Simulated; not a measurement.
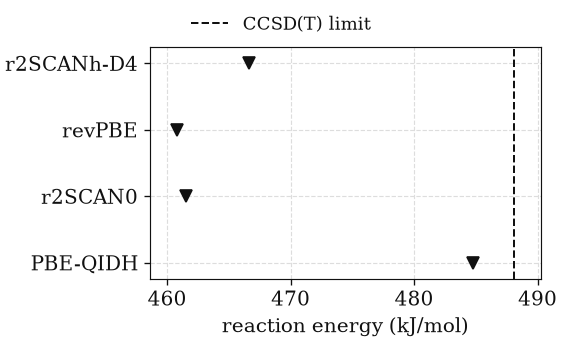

Electronic reaction energy of CH₇AlOSSi (C[Si](O)([AlH2])S) → CH₂ ([CH2]) [triplet] + AlSiH₅SO (O[SiH]([AlH2])S) (SMILES in brackets) at several levels (functionals in def2-TZVPP unless a basis is named), isolated molecules at PBE0-D4 triple-zeta geometries, minima by their frequencies, no zero-point or thermal terms. The line is frozen-core CCSD(T) at the basis limit (MP2 extrapolated from triple and quadruple zeta, plus CCSD(T) less MP2 in a smaller set). PBE-QIDH holds a correlation term that converges slowly with the basis, so part of the distance to the limit is basis error. No dispersion term is added to revPBE, r2SCAN0 and PBE-QIDH. The limit lies 12.3 kJ/mol from CCSD(T)/def2-TZVPP, so the line itself is uncertain by a part of that.

What do zero-point energy and temperature add?

Zero-point change −29.9 kJ/mol; at 298.15 K and 1 bar the CCSD(T) limit plus thermal terms gives an enthalpy of reaction of 463.3 and a free energy of 416.0 kJ/mol (harmonic PBE0-D4 modes, ideal gas).

Give the values.

| level | kJ/mol | less CCSD(T) limit |
| --- | --- | --- |
| r2SCANh-D4 | 466.7 | −21.4 |
| revPBE | 460.8 | −27.3 |
| r2SCAN0 | 461.5 | −26.6 |
| PBE-QIDH | 484.8 | −3.3 |
| CCSD(T) limit | 488.1 | 0.0 |

Caveats: other spin states of the triplet species weren't compared here.
